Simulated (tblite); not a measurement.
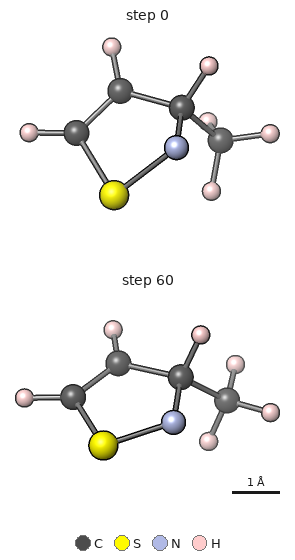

The structure of C₄H₆NS (multiplicity 2) before (top) and after (bottom) a relaxation, at one scale.

Style: ball-and-stick. Shown at a tilt.

All numbers below come from tblite, GFN2-xTB geometry optimisation, gas phase. 

### Summarise the run.

The largest move after the best rigid fit is that of an H atom, 0.78 Å. By element the largest moves are H 0.78 Å, S 0.69 Å, N 0.29 Å, C 0.24 Å. Some distances before and after: N–S 1.792 → 1.599 Å, C–S 1.815 → 1.755 Å, C–C 1.505 → 1.540 Å, C–C 1.472 → 1.502 Å. Among the angles between lasting bonds that change: C–N–S 97.7° → 112.7°, C–C–S 104.7° → 109.9°, S–C–H 124.7° → 120.0°. Groups turn about C–C by about 30°. After 60 geometry steps the energy has fallen by 25.2 kcal/mol. Cost: 0.25 s on 1 thread of Arm Neoverse V2, on a shared host.
